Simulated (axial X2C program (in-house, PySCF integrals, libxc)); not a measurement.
# Relativistic diatomic calculation for RfMg

System: RfMg, single determinant with Ω = 1.
Method: HF, two-component X2C with atomic mean-field Coulomb and Gaunt terms, Rf dyall-cv3z, Mg dyall-cv3z (cores contracted) (axial X2C program (in-house, PySCF integrals, libxc)).

**Input file**
```
{"zs": [104, 12], "q": 0, "bas": ["dyall-cv3z", "dyall-cv3z"], "levels": ["PBE0", "HF", "BHandHLYP"], "cc": true, "r0": 2.96, "thr": -1.0, "nmax": 90, "npts": 10, "nst": 2, "ntry": 6}
```

The line is the task of a batch: nuclear charges, charge, bases, the levels to run, a first guess of the distance and further settings. This report covers HF with spin-orbit coupling. The log is that of the reference distance 3.13 Å.

The run was one of a batch that the task file lists, launched with:
```bash
python <driver script> task.json out
```

**Output**
```
two-component X2C + atomic mean field  HF
basis functions 306  fitting functions 1271  grid points 5084
iter        total energy     max residual
   1     -38827.673706898     1.68e+00
   2     -38827.724115649     1.06e-02
   3     -38827.726693748     5.94e-03
   4     -38827.727905676     2.58e-03
   5     -38827.728777393     2.19e-03
   6     -38827.729740546     1.90e-03
   7     -38827.730547629     1.87e-03
   8     -38827.731388132     1.92e-03
   9     -38827.731848922     1.92e-03
  10     -38827.731893972     1.90e-03
  11     -38827.731633929     1.86e-03
  12     -38827.731150889     1.78e-03
  13     -38827.729868378     1.54e-03
  14     -38827.729169621     1.40e-03
  15     -38827.727759900     1.13e-03
  16     -38827.727268387     9.08e-04
  17     -38827.726769605     7.61e-04
  18     -38827.726382826     6.63e-04
  19     -38827.726231785     6.25e-04
  20     -38827.725870330     7.46e-04
  21     -38827.725732899     8.08e-04
  22     -38827.725747970     7.68e-04
  23     -38827.725919734     6.74e-04
  24     -38827.726013340     6.35e-04
  25     -38827.726093789     5.92e-04
  26     -38827.726129468     5.74e-04
  27     -38827.726178321     5.34e-04
  28     -38827.726222721     5.45e-04
  29     -38827.726414457     5.74e-04
  30     -38827.726577967     5.90e-04
  31     -38827.726540909     5.81e-04
  32     -38827.726477474     5.70e-04
  33     -38827.726398493     5.63e-04
  34     -38827.726433242     5.59e-04
  35     -38827.726406066     5.48e-04
  36     -38827.726361056     5.37e-04
  37     -38827.726335137     5.38e-04
  38     -38827.726323229     5.35e-04
  39     -38827.726306103     5.25e-04
  40     -38827.726403510     5.38e-04
  41     -38827.726446451     5.41e-04
  42     -38827.726485673     5.40e-04
  43     -38827.726519286     5.39e-04
  44     -38827.726538201     5.39e-04
  45     -38827.726535606     5.40e-04
  46     -38827.726537912     5.44e-04
  47     -38827.726536766     5.43e-04
  48     -38827.726534347     5.43e-04
  49     -38827.726530858     5.41e-04
  50     -38827.726510051     5.38e-04
  51     -38827.726460545     5.33e-04
  52     -38827.726430793     5.31e-04
  53     -38827.726364452     5.23e-04
  54     -38827.726410041     5.27e-04
  55     -38827.726453364     5.27e-04
  56     -38827.726451710     5.36e-04
  57     -38827.726498901     5.39e-04
  58     -38827.726517307     5.44e-04
  59     -38827.726454906     5.33e-04
  60     -38827.726430614     5.24e-04
  61     -38827.726432253     5.17e-04
  62     -38827.726437286     5.08e-04
  63     -38827.726407349     4.93e-04
  64     -38827.726312175     4.65e-04
  65     -38827.726246177     4.47e-04
  66     -38827.726214332     4.38e-04
  67     -38827.726190537     4.27e-04
  68     -38827.726140899     4.07e-04
  69     -38827.726122374     4.04e-04
  70     -38827.726142378     3.96e-04
  71     -38827.726143723     4.03e-04
  72     -38827.726156346     4.00e-04
  73     -38827.726153682     3.89e-04
  74     -38827.726157436     3.87e-04
  75     -38827.726163817     3.74e-04
  76     -38827.726200762     3.65e-04
  77     -38827.726282382     3.57e-04
  78     -38827.726327301     3.58e-04
  79     -38827.726346578     3.56e-04
  80     -38827.726359042     3.56e-04
NOT converged
one-electron -52845.47908764  Coulomb 14477.29372810  exact exchange -622.96587612  xc functional 0.00000000  nuclear repulsion 210.99461956  atomic mean-field constant -47.56974294
```

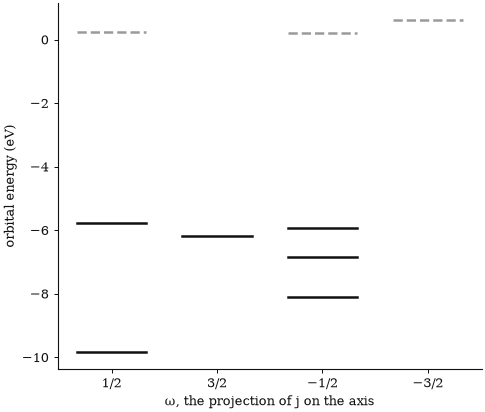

**Figure 1.** Orbital energies near the frontier at 3.13 Å, filled (solid) and empty (dashed). The highest filled spinor (1/2; 32 % Mg s, 24 % Rf s) lies at −5.79 eV, the lowest empty one (−1/2; 64 % Rf p, 28 % Mg p) at 0.21 eV.

**Outcome**

- outcome: 3 of 5 points not converged
- hardware: 1 thread of Arm Neoverse V2, 24 GiB of memory available, shared host
- wall time: 59 s

**What went wrong**

3 of the 5 points of the curve did not converge at the level reported and have no energy. The log shown is that of a point that failed. The curve is incomplete. Hartree–Fock lacks correlation, so it usually binds too weakly.
